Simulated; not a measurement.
**F3Ge2H3: molecular dynamics**

Aim: follow the molecule's vibrations and see whether its bonds hold. The start is relaxed first. Runs: 250 steps of 0.5 fs at constant energy, with velocities drawn for 1000 K; 250 steps of 0.5 fs under a Nosé-Hoover thermostat, set from 300 K to 10 K by a schedule. SMILES of the start: [F][Ge]([F])([F])[GeH3].

Method: RKS PBE/def2-SVP.

**1. The structure to begin with**

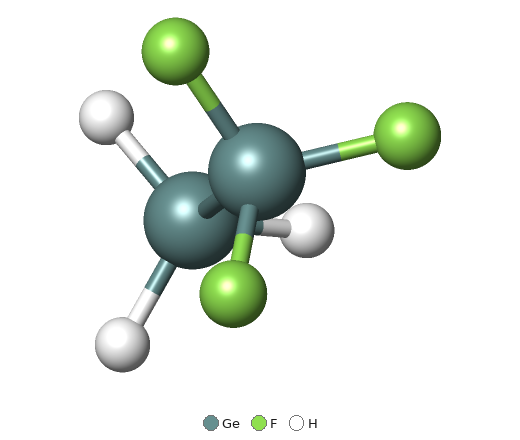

Start, viewed from a free direction; germanium teal, fluorine green, hydrogen white.

As a file:

```xyz
8

Ge    0.0000    0.0000    0.0000
F     0.0000    0.0000    1.6800
F     1.5842    0.0000   -0.5594
F    -0.7913    1.3709   -0.5594
Ge   -1.1304   -1.9584   -0.7992
H    -1.8281   -2.6730    0.3861
H    -2.1918   -1.5497   -1.8522
H    -0.1029   -2.9200   -1.4487
```

**2. Preparing the start**

Input file input.yaml:

```yaml
crystal:
  periodic: [false, false, false]
  atoms:
    - { symbol: Ge, position_ang: [0.0, 0.0, 0.0] }
    - { symbol: F, position_ang: [0.0, 0.0, 1.68] }
    - { symbol: F, position_ang: [1.5842, 0.0, -0.5594] }
    - { symbol: F, position_ang: [-0.7913, 1.3709, -0.5594] }
    - { symbol: Ge, position_ang: [-1.1304, -1.9584, -0.7992] }
    - { symbol: H, position_ang: [-1.8281, -2.673, 0.3861] }
    - { symbol: H, position_ang: [-2.1918, -1.5497, -1.8522] }
    - { symbol: H, position_ang: [-0.1029, -2.92, -1.4487] }
basis:
  gaussian: { orbitals: def2-SVP }
hamiltonian:
  xc: pbe
relax:
  f_tol: 0.02
  max_steps: 40
```

On the command line:

```
dft run input.yaml --threads 4 --pin off --max-ram 5120MiB --backend cpu --events-out ev --progress --plain --runs-dir out
```

Output:

```text
Warning: RAYON_NUM_THREADS=4 ignored (pool sized by the plan → 4); use --threads N
The last accepted step is kept in <dir> (removed where the run ends without a failure and the disk answers)
Engine: dft, aarch64-unknown-linux-gnu
Functional definition: PBE
  parameter kappa = 0.804
  parameter beta = 0.06672455060314922
  exchange = pbe_x(kappa = kappa, mu = beta*pi^2/3)
  correlation = pbe_c(beta = beta)
1320 factors; their error is unknown
mean field evaluation 1: about -121188.0935 eV, gradient 6.1e1 eV
mean field evaluation 2: about -121169.7913 eV, gradient 1.3e2 eV
mean field evaluation 4: about -121193.3102 eV, gradient 2.8e0 eV
mean field evaluation 8: about -121193.3227 eV, gradient 5.9e-2 eV
mean field evaluation 16: about -121193.2296 eV, gradient 6.6e-5 eV
mean field -121193.22963722 eV, -4453.7690414465 hartree, gradient 6.6e-5 eV, S^2 0.000000; 0 other end points of the search recorded, 0 dependent functions left out
the calculation of the forces begins
reference -121193.22967276 eV, -4453.7690427526 hartree; 47, 47 occupied and 74, 74 virtual orbitals, 1320 factors
relax step   1: F+E_penalty+E_count = -121193.22963722 eV  Δ(F+E_penalty+E_count) = +0.000e0 eV  max|allowed force component| = 2.410e0 eV/Å  Δτ_max = 0.0000 Å  (25 SCF iters, accepted)
these checks for a lower state are left out or cut short: starts, cluster_reference, orbital_swaps, neighbouring_geometries, increment
1320 factors; their error is unknown
mean field -121193.48338727 eV, -4453.7783665886 hartree, gradient 1.2e-5 eV, S^2 0.000000; 0 other end points of the search recorded, 0 dependent functions left out
the calculation of the forces begins
reference -121193.48342267 eV, -4453.7783678897 hartree; 47, 47 occupied and 74, 74 virtual orbitals, 1320 factors
relax step   2: F+E_penalty+E_count = -121193.48338727 eV  Δ(F+E_penalty+E_count) = -2.538e-1 eV  max|allowed force component| = 9.799e-1 eV/Å  Δτ_max = 0.0880 Å  (28 SCF iters, accepted)
these checks for a lower state are left out or cut short: starts, cluster_reference, orbital_swaps, neighbouring_geometries, increment
1320 factors; their error is unknown
mean field -121193.52198782 eV, -4453.7797851329 hartree, gradient 3.2e-5 eV, S^2 0.000000; 0 other end points of the search recorded, 0 dependent functions left out
the calculation of the forces begins
reference -121193.52202293 eV, -4453.7797864231 hartree; 47, 47 occupied and 74, 74 virtual orbitals, 1320 factors
relax step   3: F+E_penalty+E_count = -121193.52198782 eV  Δ(F+E_penalty+E_count) = -3.860e-2 eV  max|allowed force component| = 1.759e-1 eV/Å  Δτ_max = 0.0280 Å  (25 SCF iters, accepted)
these checks for a lower state are left out or cut short: starts, cluster_reference, orbital_swaps, neighbouring_geometries, increment
1320 factors; their error is unknown
mean field evaluation 32: about -121193.5229 eV, gradient 8.9e-6 eV
mean field -121193.52290385 eV, -4453.7798187962 hartree, gradient 2.7e-5 eV, S^2 0.000000; 0 other end points of the search recorded, 0 dependent functions left out
the calculation of the forces begins
reference -121193.52293901 eV, -4453.7798200884 hartree; 47, 47 occupied and 74, 74 virtual orbitals, 1320 factors
relax step   4: F+E_penalty+E_count = -121193.52290385 eV  Δ(F+E_penalty+E_count) = -9.160e-4 eV  max|allowed force component| = 5.800e-2 eV/Å  Δτ_max = 0.0243 Å  (26 SCF iters, accepted)
these checks for a lower state are left out or cut short: starts, cluster_reference, orbital_swaps, neighbouring_geometries, increment
1320 factors; their error is unknown
mean field -121193.52414201 eV, -4453.7798642976 hartree, gradient 2.7e-5 eV, S^2 0.000000; 0 other end points of the search recorded, 0 dependent functions left out
the calculation of the forces begins
reference -121193.52417720 eV, -4453.7798655909 hartree; 47, 47 occupied and 74, 74 virtual orbitals, 1320 factors
relax step   5: F+E_penalty+E_count = -121193.52414201 eV  Δ(F+E_penalty+E_count) = -1.238e-3 eV  max|allowed force component| = 1.007e-2 eV/Å  Δτ_max = 0.0142 Å  (27 SCF iters, accepted)
these checks for a lower state are left out or cut short: starts, cluster_reference, orbital_swaps, neighbouring_geometries, increment
1320 factors; their error is unknown
mean field -121193.52433730 eV, -4453.7798714745 hartree, gradient 2.7e-5 eV, S^2 0.000000; 0 other end points of the search recorded, 0 dependent functions left out
the calculation of the forces begins
reference -121193.52437251 eV, -4453.7798727684 hartree; 47, 47 occupied and 74, 74 virtual orbitals, 1320 factors
relax step   6: F+E_penalty+E_count = -121193.52433730 eV  Δ(F+E_penalty+E_count) = -1.953e-4 eV  max|allowed force component| = 7.857e-3 eV/Å  Δτ_max = 0.0068 Å  (27 SCF iters, accepted)
these checks for a lower state are left out or cut short: starts, cluster_reference, orbital_swaps, neighbouring_geometries, increment
1320 factors; their error is unknown
mean field -121193.52257663 eV, -4453.7798067712 hartree, gradient 3.0e-5 eV, S^2 0.000000; 0 other end points of the search recorded, 0 dependent functions left out
the calculation of the forces begins
reference -121193.52261175 eV, -4453.7798080616 hartree; 47, 47 occupied and 74, 74 virtual orbitals, 1320 factors
relax step   7: F+E_penalty+E_count = -121193.52257663 eV  Δ(F+E_penalty+E_count) = +1.761e-3 eV  max|allowed force component| = 3.938e-1 eV/Å  Δτ_max = 0.1967 Å  (31 SCF iters, rejected (line search))
these checks for a lower state are left out or cut short: starts, cluster_reference, orbital_swaps, neighbouring_geometries, increment
1320 factors; their error is unknown
mean field -121193.52730589 eV, -4453.7799805682 hartree, gradient 1.4e-5 eV, S^2 0.000000; 0 other end points of the search recorded, 0 dependent functions left out
the calculation of the forces begins
reference -121193.52734118 eV, -4453.7799818651 hartree; 47, 47 occupied and 74, 74 virtual orbitals, 1320 factors
relax step   8: F+E_penalty+E_count = -121193.52730589 eV  Δ(F+E_penalty+E_count) = -2.969e-3 eV  max|allowed force component| = 7.874e-2 eV/Å  Δτ_max = 0.0959 Å  (27 SCF iters, accepted)
these checks for a lower state are left out or cut short: starts, cluster_reference, orbital_swaps, neighbouring_geometries, increment
1320 factors; their error is unknown
mean field -121193.52861546 eV, -4453.7800286940 hartree, gradient 1.6e-5 eV, S^2 0.000000; 0 other end points of the search recorded, 0 dependent functions left out
the calculation of the forces begins
reference -121193.52865061 eV, -4453.7800299858 hartree; 47, 47 occupied and 74, 74 virtual orbitals, 1320 factors
relax step   9: F+E_penalty+E_count = -121193.52861546 eV  Δ(F+E_penalty+E_count) = -1.310e-3 eV  max|allowed force component| = 1.988e-1 eV/Å  Δτ_max = 0.0995 Å  (27 SCF iters, accepted)
these checks for a lower state are left out or cut short: starts, cluster_reference, orbital_swaps, neighbouring_geometries, increment
1320 factors; their error is unknown
mean field evaluation 64: about -121193.6196 eV, gradient 1.4e0 eV
mean field -121193.53173262 eV, -4453.7801432476 hartree, gradient 4.1e-5 eV, S^2 0.000000; 0 other end points of the search recorded, 0 dependent functions left out
the calculation of the forces begins
reference -121193.53176778 eV, -4453.7801445396 hartree; 47, 47 occupied and 74, 74 virtual orbitals, 1320 factors
relax step  10: F+E_penalty+E_count = -121193.53173262 eV  Δ(F+E_penalty+E_count) = -3.117e-3 eV  max|allowed force component| = 1.444e-1 eV/Å  Δτ_max = 0.0268 Å  (25 SCF iters, accepted)
these checks for a lower state are left out or cut short: starts, cluster_reference, orbital_swaps, neighbouring_geometries, increment
1320 factors; their error is unknown
mean field -121193.53736511 eV, -4453.7803502377 hartree, gradient 6.5e-6 eV, S^2 0.000000; 0 other end points of the search recorded, 0 dependent functions left out
the calculation of the forces begins
reference -121193.53740050 eV, -4453.7803515384 hartree; 47, 47 occupied and 74, 74 virtual orbitals, 1320 factors
relax step  11: F+E_penalty+E_count = -121193.53736511 eV  Δ(F+E_penalty+E_count) = -5.632e-3 eV  max|allowed force component| = 1.036e-1 eV/Å  Δτ_max = 0.1197 Å  (28 SCF iters, accepted)
these checks for a lower state are left out or cut short: starts, cluster_reference, orbital_swaps, neighbouring_geometries, increment
1320 factors; their error is unknown
mean field -121193.53725494 eV, -4453.7803461891 hartree, gradient 3.1e-5 eV, S^2 0.000000; 0 other end points of the search recorded, 0 dependent functions left out
the calculation of the forces begins
reference -121193.53729081 eV, -4453.7803475072 hartree; 47, 47 occupied and 74, 74 virtual orbitals, 1320 factors
relax step  12: F+E_penalty+E_count = -121193.53725494 eV  Δ(F+E_penalty+E_count) = +1.102e-4 eV  max|allowed force component| = 2.240e-1 eV/Å  Δτ_max = 0.1957 Å  (31 SCF iters, rejected (line search))
these checks for a lower state are left out or cut short: starts, cluster_reference, orbital_swaps, neighbouring_geometries, increment
1320 factors; their error is unknown
mean field -121193.54124419 eV, -4453.7804927913 hartree, gradient 1.3e-5 eV, S^2 0.000000; 0 other end points of the search recorded, 0 dependent functions left out
the calculation of the forces begins
reference -121193.54127994 eV, -4453.7804941049 hartree; 47, 47 occupied and 74, 74 virtual orbitals, 1320 factors
relax step  13: F+E_penalty+E_count = -121193.54124419 eV  Δ(F+E_penalty+E_count) = -3.879e-3 eV  max|allowed force component| = 5.560e-2 eV/Å  Δτ_max = 0.0955 Å  (27 SCF iters, accepted)
these checks for a lower state are left out or cut short: starts, cluster_reference, orbital_swaps, neighbouring_geometries, increment
1320 factors; their error is unknown
mean field -121193.54262731 eV, -4453.7805436199 hartree, gradient 7.8e-5 eV, S^2 0.000000; 0 other end points of the search recorded, 0 dependent functions left out
the calculation of the forces begins
reference -121193.54266321 eV, -4453.7805449394 hartree; 47, 47 occupied and 74, 74 virtual orbitals, 1320 factors
relax step  14: F+E_penalty+E_count = -121193.54262731 eV  Δ(F+E_penalty+E_count) = -1.383e-3 eV  max|allowed force component| = 8.596e-2 eV/Å  Δτ_max = 0.0969 Å  (24 SCF iters, accepted)
these checks for a lower state are left out or cut short: starts, cluster_reference, orbital_swaps, neighbouring_geometries, increment
1320 factors; their error is unknown
mean field evaluation 96: about -121193.5446 eV, gradient 6.9e-2 eV
mean field -121193.54456353 eV, -4453.7806147747 hartree, gradient 4.3e-5 eV, S^2 0.000000; 0 other end points of the search recorded, 0 dependent functions left out
the calculation of the forces begins
reference -121193.54459936 eV, -4453.7806160914 hartree; 47, 47 occupied and 74, 74 virtual orbitals, 1320 factors
relax step  15: F+E_penalty+E_count = -121193.54456353 eV  Δ(F+E_penalty+E_count) = -1.936e-3 eV  max|allowed force component| = 6.020e-2 eV/Å  Δτ_max = 0.0462 Å  (24 SCF iters, accepted)
these checks for a lower state are left out or cut short: starts, cluster_reference, orbital_swaps, neighbouring_geometries, increment
1320 factors; their error is unknown
mean field -121193.54440846 eV, -4453.7806090759 hartree, gradient 2.9e-5 eV, S^2 0.000000; 0 other end points of the search recorded, 0 dependent functions left out
the calculation of the forces begins
reference -121193.54444430 eV, -4453.7806103933 hartree; 47, 47 occupied and 74, 74 virtual orbitals, 1320 factors
relax step  16: F+E_penalty+E_count = -121193.54440846 eV  Δ(F+E_penalty+E_count) = +1.551e-4 eV  max|allowed force component| = 1.252e-1 eV/Å  Δτ_max = 0.0123 Å  (27 SCF iters, rejected (line search))
these checks for a lower state are left out or cut short: starts, cluster_reference, orbital_swaps, neighbouring_geometries, increment
1320 factors; their error is unknown
mean field -121193.54514108 eV, -4453.7806359995 hartree, gradient 2.9e-5 eV, S^2 0.000000; 0 other end points of the search recorded, 0 dependent functions left out
the calculation of the forces begins
reference -121193.54517692 eV, -4453.7806373163 hartree; 47, 47 occupied and 74, 74 virtual orbitals, 1320 factors
relax step  17: F+E_penalty+E_count = -121193.54514108 eV  Δ(F+E_penalty+E_count) = -5.776e-4 eV  max|allowed force component| = 1.229e-2 eV/Å  Δτ_max = 0.0059 Å  (28 SCF iters, accepted)
these checks for a lower state are left out or cut short: starts, cluster_reference, orbital_swaps, neighbouring_geometries, increment
1320 factors; their error is unknown
mean field -121193.54554531 eV, -4453.7806508545 hartree, gradient 4.1e-5 eV, S^2 0.000000; 0 other end points of the search recorded, 0 dependent functions left out
the calculation of the forces begins
reference -121193.54558107 eV, -4453.7806521688 hartree; 47, 47 occupied and 74, 74 virtual orbitals, 1320 factors
relax step  18: F+E_penalty+E_count = -121193.54554531 eV  Δ(F+E_penalty+E_count) = -4.042e-4 eV  max|allowed force component| = 1.575e-2 eV/Å  Δτ_max = 0.0380 Å  (24 SCF iters, accepted)
1320 factors; their error is unknown
mean field evaluation 128: about -121193.5455 eV, gradient 3.8e-4 eV
mean field -121193.54554531 eV, -4453.7806508545 hartree, gradient 4.1e-5 eV, S^2 0.000000; 1 other end points of the search recorded, 0 dependent functions left out
the calculation of the forces begins
reference -121193.54558107 eV, -4453.7806521688 hartree; 47, 47 occupied and 74, 74 virtual orbitals, 1320 factors
Total energy: -121193.54558107 eV, -4453.7806521688 hartree
Atom 0 at    -0.025895    -0.045350    -0.018663 Å, force    -0.006704    -0.007683    -0.004120 eV/Å
Atom 1 at     0.561026    -0.198491     1.618205 Å, force     0.005911     0.001750     0.008008 eV/Å
Atom 2 at     1.375436     0.386872    -0.965927 Å, force     0.002157     0.003457    -0.001696 eV/Å
Atom 3 at    -1.028048     1.384185    -0.010556 Å, force    -0.000238     0.003648     0.001635 eV/Å
Atom 4 at    -1.172888    -2.032386    -0.828705 Å, force    -0.003605    -0.005044    -0.004179 eV/Å
Atom 5 at    -2.323745    -2.335212     0.156463 Å, force     0.012734     0.002896    -0.015269 eV/Å
Atom 6 at    -1.706921    -1.709757    -2.241977 Å, force     0.005312    -0.010469     0.015753 eV/Å
Atom 7 at    -0.139265    -3.180061    -0.861638 Å, force    -0.015567     0.011445    -0.000132 eV/Å
Dipole moment:    -0.375585    -0.650877    -0.265523 e Å
```

It took 23 s on 4 threads of Arm Neoverse V2, shared host; peak memory 0.19 GiB.

The steps of the relaxation:

| step | energy from step 1 (eV) | largest force component (eV/Å) |
| --- | --- | --- |
| 1 | 0.0000 | 2.4098 |
| 2 | -0.2538 | 0.9799 |
| 3 | -0.2924 | 0.1759 |
| 4 | -0.2933 | 0.0580 |
| 5 | -0.2945 | 0.0101 |
| 6 | -0.2947 | 0.0079 |
| 7x | -0.2929 | 0.3938 |
| 8 | -0.2977 | 0.0787 |
| 9 | -0.2990 | 0.1988 |
| 10 | -0.3021 | 0.1444 |
| 11 | -0.3077 | 0.1036 |
| 12x | -0.3076 | 0.2240 |
| 13 | -0.3116 | 0.0556 |
| 14 | -0.3130 | 0.0860 |
| 15 | -0.3149 | 0.0602 |
| 16x | -0.3148 | 0.1252 |
| 17 | -0.3155 | 0.0123 |
| 18 | -0.3159 | 0.0158 |

Step 1 is the start. 3 steps were tried and not accepted (7, 12, 16; marked x where the table lists them).

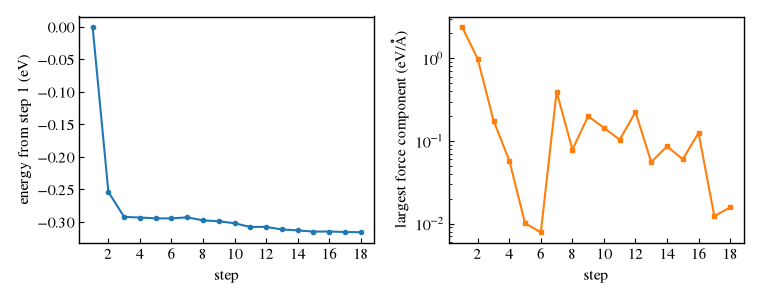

Energy and largest force along the relaxation.

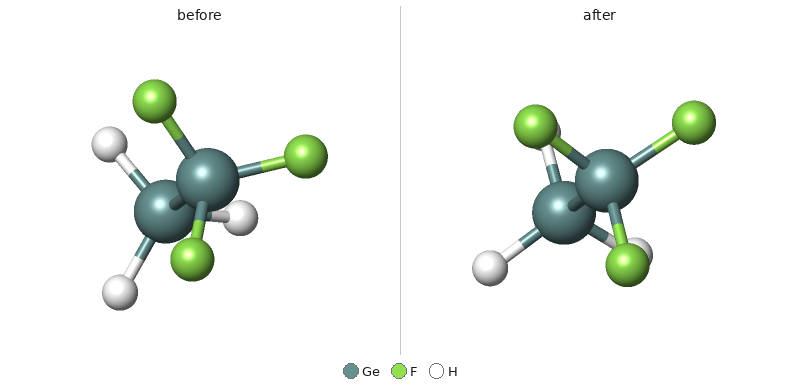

The structure before (left) and after (right), drawn at the same scale.

After: Bond lengths: Ge1–F2 1.746 Å, Ge1–F3 1.746 Å, Ge1–F4 1.746 Å, Ge1–Ge5 2.433 Å, Ge5–H6 1.545 Å, Ge5–H7 1.545 Å, Ge5–H8 1.545 Å. Angles: F2–Ge1–F3 105.1°, F2–Ge1–F4 105.1°, F2–Ge1–Ge5 113.5°, F3–Ge1–F4 105.1°, F3–Ge1–Ge5 113.6°, F4–Ge1–Ge5 113.6°, Ge1–Ge5–H6 107.4°, Ge1–Ge5–H7 107.3°, Ge1–Ge5–H8 107.4°, H6–Ge5–H7 111.5°, H6–Ge5–H8 111.5°, H7–Ge5–H8 111.5°.

**3. Run 1**

250 steps of 0.5 fs at constant energy, with velocities drawn for 1000 K, from the relaxed start. H is given a mass of 2.014 u.

Input file input.yaml:

```yaml
crystal:
  periodic: [false, false, false]
  atoms:
    - { symbol: Ge, position_ang: [-0.025895, -0.04535, -0.018663] }
    - { symbol: F, position_ang: [0.561026, -0.198491, 1.618205] }
    - { symbol: F, position_ang: [1.375436, 0.386872, -0.965927] }
    - { symbol: F, position_ang: [-1.028048, 1.384185, -0.010556] }
    - { symbol: Ge, position_ang: [-1.172888, -2.032386, -0.828705] }
    - { symbol: H, position_ang: [-2.323745, -2.335212, 0.156463] }
    - { symbol: H, position_ang: [-1.706921, -1.709757, -2.241977] }
    - { symbol: H, position_ang: [-0.139265, -3.180061, -0.861638] }
basis:
  gaussian: { orbitals: def2-SVP }
hamiltonian:
  xc: pbe
md:
  timestep: 0.5
  n_steps: 250
  ensemble: nve
  temperature: 1000.0
  initial_velocities: maxwell_boltzmann
  seed: 265898
  masses: [{ species: H, mass: 2.014 }]
```

On the command line:

```
dft run input.yaml --threads 4 --pin off --max-ram 5120MiB --backend cpu --events-out ev --progress --plain --runs-dir out
```

Output, shortened:

```text
Warning: RAYON_NUM_THREADS=4 ignored (pool sized by the plan → 4); use --threads N
[...]
[... 1 set-up line as earlier in the session ...]
[...]
1320 factors; their error is unknown
[...]
mean field -121193.54558291 eV, -4453.7806522365 hartree, gradient 7.5e-5 eV, S^2 0.000000; 0 other end points of the search recorded, 0 dependent functions left out
[...]
reference -121193.54561873 eV, -4453.7806535527 hartree; 47, 47 occupied and 74, 74 virtual orbitals, 1320 factors
[...]
md step    57: t =    28.50 fs  T =   330.3 K  F+E_penalty+E_count = -121193.02563173 eV  E_kin = 0.256149 eV  conserved = -121192.76948313 eV  (27 SCF iters)
[...]
md step    74: t =    37.00 fs  T =   327.8 K  F+E_penalty+E_count = -121193.02366193 eV  E_kin = 0.254226 eV  conserved = -121192.76943579 eV  (28 SCF iters)
md step    75: t =    37.50 fs  T =   323.8 K  F+E_penalty+E_count = -121193.02056888 eV  E_kin = 0.251157 eV  conserved = -121192.76941191 eV  (28 SCF iters)
```

**4. More of the same log: dynamics from the start**

Output, continued, shortened:

```text
md step    76: t =    38.00 fs  T =   324.8 K  F+E_penalty+E_count = -121193.02127094 eV  E_kin = 0.251872 eV  conserved = -121192.76939918 eV  (28 SCF iters)
[...]
md step   100: t =    50.00 fs  T =   584.2 K  F+E_penalty+E_count = -121193.22247917 eV  E_kin = 0.453070 eV  conserved = -121192.76940940 eV  (26 SCF iters)
[...]
md step   124: t =    62.00 fs  T =   516.6 K  F+E_penalty+E_count = -121193.17012131 eV  E_kin = 0.400646 eV  conserved = -121192.76947541 eV  (27 SCF iters)
[...]
md step   148: t =    74.00 fs  T =   493.5 K  F+E_penalty+E_count = -121193.15232896 eV  E_kin = 0.382777 eV  conserved = -121192.76955231 eV  (27 SCF iters)
[...]
md step   171: t =    85.50 fs  T =   568.1 K  F+E_penalty+E_count = -121193.21010138 eV  E_kin = 0.440566 eV  conserved = -121192.76953560 eV  (27 SCF iters)
md step   172: t =    86.00 fs  T =   590.2 K  F+E_penalty+E_count = -121193.22734935 eV  E_kin = 0.457770 eV  conserved = -121192.76957954 eV  (27 SCF iters)
```

**5. The log goes on: dynamics from the start**

The log, continued, shortened:

```text
md step   173: t =    86.50 fs  T =   613.7 K  F+E_penalty+E_count = -121193.24561695 eV  E_kin = 0.475988 eV  conserved = -121192.76962870 eV  (27 SCF iters)
[...]
md step   192: t =    96.00 fs  T =   648.9 K  F+E_penalty+E_count = -121193.27273007 eV  E_kin = 0.503240 eV  conserved = -121192.76949042 eV  (27 SCF iters)
[...]
Atom 4 at    -1.209768    -2.075797    -0.822623 Å, force    -0.376173     0.436013    -0.205396 eV/Å
Atom 5 at    -2.502363    -1.578228    -1.606768 Å, force     0.318583    -0.204528     0.638443 eV/Å
Atom 6 at    -0.271050    -2.382483    -1.990777 Å, force     0.311501    -0.536405    -0.122964 eV/Å
Atom 7 at    -1.454522    -3.247649     0.250363 Å, force     0.231044     0.839934    -0.587078 eV/Å
Dipole moment:    -0.390793    -0.638425    -0.338364 e Å
```

Wall time 5.1 min (4 threads of Arm Neoverse V2, shared host); peak memory 0.19 GiB.

(Part 1 of 2 ends here.)
